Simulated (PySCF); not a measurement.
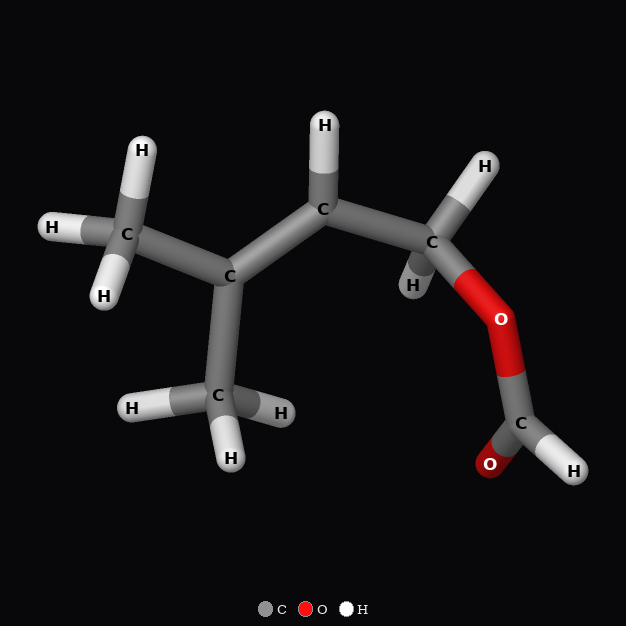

Rendered structure (stick style).

Geometry: an end point of a reaction path computed with GFN2-xTB.

Identify the structure.

The molecule is C6H10O2. SMILES: `CC(C)=CCOC=O`. It has no ring. Among its groups: ester, alkene. Coordination: 3 C tetrahedral; 3 C trigonal planar; 1 O bent.

Time and hardware: the PBE0/pcSseg-1 NMR shielding run behind this (18 atoms in its input) took 26 s of wall time on one thread of Intel Xeon at 2.6 GHz, with a peak memory of 0.94 GiB. The host was shared with other jobs.
